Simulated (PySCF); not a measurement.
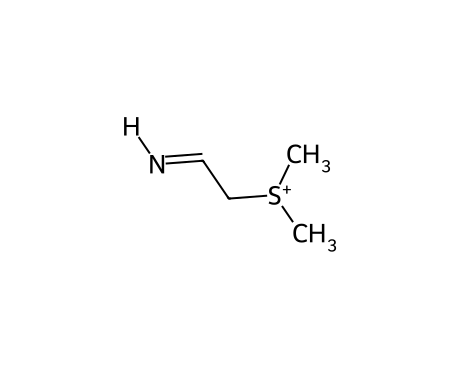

(Drawn from a calculation with PySCF.)

A structural formula. The species has charge +1 and is a spin singlet.

Give its SMILES.

Answer. [H]/N=C/C[S+](C)C

What is the molecular formula?

Answer. C4H10NS, charge +1.

An optimisation with PBE0-D3(BJ)/def2-SVP gave a structure of which point group?

Answer. C1. Other conformers may differ.

Cost: the PBE0-D3(BJ)/def2-SVP geometry optimisation behind this (16 atoms in its input) took 58 s (wall time) on one thread (processor not recorded).
